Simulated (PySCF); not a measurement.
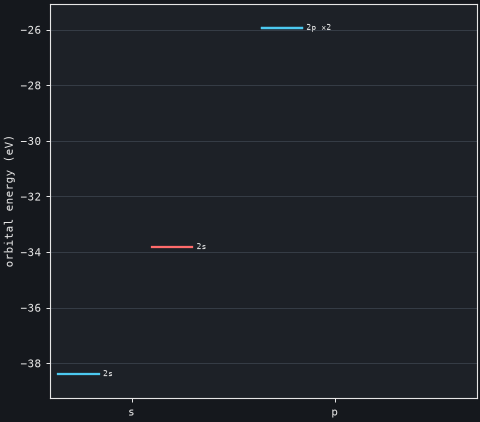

**Figure 1.** Orbital energies of the mean field, from the top down to −38.4 eV, by angular momentum, α spin at the left of each column and β at the right; ×n counts the orbitals under one label. The highest filled orbital is 2p α at −25.9 eV, the lowest empty one p α at −17.3 eV.

## Run report: N⁺, atomic calculation

System: N⁺, configuration 1s2 2s2 2p2, multiplicity 3.
Method: unrestricted M06-2X, Sapporo-DZP-2012, spin-free X2C-1e, Gaussian nucleus (PySCF).

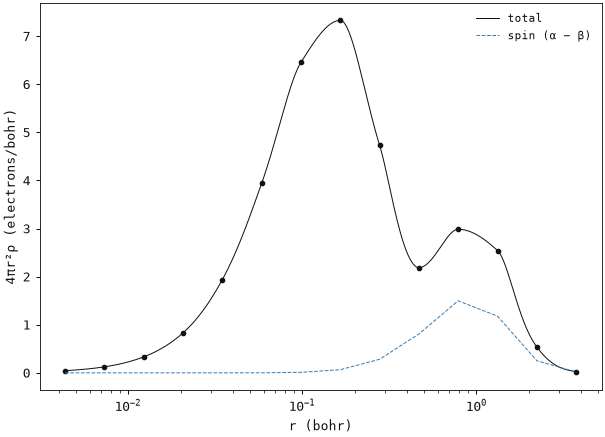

**Figure 2.** Spherically averaged radial density 4πr²ρ of the mean field and its spin part; markers are the stored points, which are sparse, and the line is a monotone interpolation between them. The largest stored value is 7.33 electrons/bohr at r = 0.17 bohr. Root-mean-square radii of the shells: 1s 0.266, 2s 1.38, 2p 1.40 bohr.

Input and output of the run follow.

### Input
```python
from pyscf import gto, scf, dft, mp, cc
import basis_set_exchange as bse
mol = gto.M(atom="N 0 0 0", charge=1, spin=2, symmetry="D2h",
            basis=gto.basis.parse(bse.get_basis("Sapporo-DZP-2012", elements=["N"], fmt="nwchem", header=False)),
            nucmod="G")
mf = dft.UKS(mol, xc="M062X").sfx2c1e()
mf.irrep_nelec = {'Ag': (2, 2), 'B1u': (1, 0), 'B2u': (1, 0)}
mf.kernel()
```

The script is an equivalent of what the driver set up; the driver started from orbitals of its own, so the log can be shorter than this script's would be, and it computed the properties (radii, ⟨L²⟩, response) afterwards. It also set what the script leaves out: ang = 6. It held the occupations shell by shell, which the script's counts by irreducible representation don't always enforce.

The run was one of a batch that the task file lists, launched with:
```bash
OMP_NUM_THREADS=1 python <driver script> TASK.json OUT
```

### Output (extracts)
```
damping factor = 0
level_shift factor = 0
DIIS = <class 'pyscf.scf.diis.CDIIS'>
diis_start_cycle = 1
diis_space = 10
diis_damp = 0
SCF conv_tol = 1e-09
SCF conv_tol_grad = None
number electrons alpha = 4  beta = 2
XC functionals = M062X
    Y. Zhao and D. G. Truhlar.,  Theor. Chem. Acc. 120, 215 (2008)
    Y. Zhao and D. G. Truhlar.,  Theor. Chem. Acc. 120, 215 (2008)
cycle= 1 E= -54.0655877156232  delta_E= -0.000947  |g|= 0.00523  |ddm|= 0.0257
cycle= 2 E= -54.0655943500823  delta_E= -6.63e-06  |g|= 0.000655  |ddm|= 0.00376
cycle= 3 E= -54.0655945454005  delta_E= -1.95e-07  |g|= 0.000114  |ddm|= 0.00078
cycle= 4 E= -54.0655945501345  delta_E= -4.73e-09  |g|= 1.45e-05  |ddm|= 0.000109
cycle= 5 E= -54.0655945502358  delta_E= -1.01e-10  |g|= 1.01e-06  |ddm|= 1.94e-05
converged SCF energy = -54.0655945502358  <S^2> = 2.0016292  2S+1 = 3.0010859
```

### What the run reported

- outcome: converged
- total energy: −54.065595 hartree
- ⟨S²⟩: 2.002
- ⟨L²⟩: 2.00
- SCF iterations: 5
- hardware: 1 thread of Arm Neoverse V1, 23 GiB of memory available, shared host

### What is odd here

This input holds a deliberate oddity: angular grid far too coarse. The program ran to the end. Its numbers are those of this setting; this run alone doesn't show how far the oddity moves them.

The PySCF run behind this took 0.03 s (wall time) on one thread of Arm Neoverse V1. The machine was shared, so the time is rough. Work shared with other runs, such as the integrals, isn't counted.
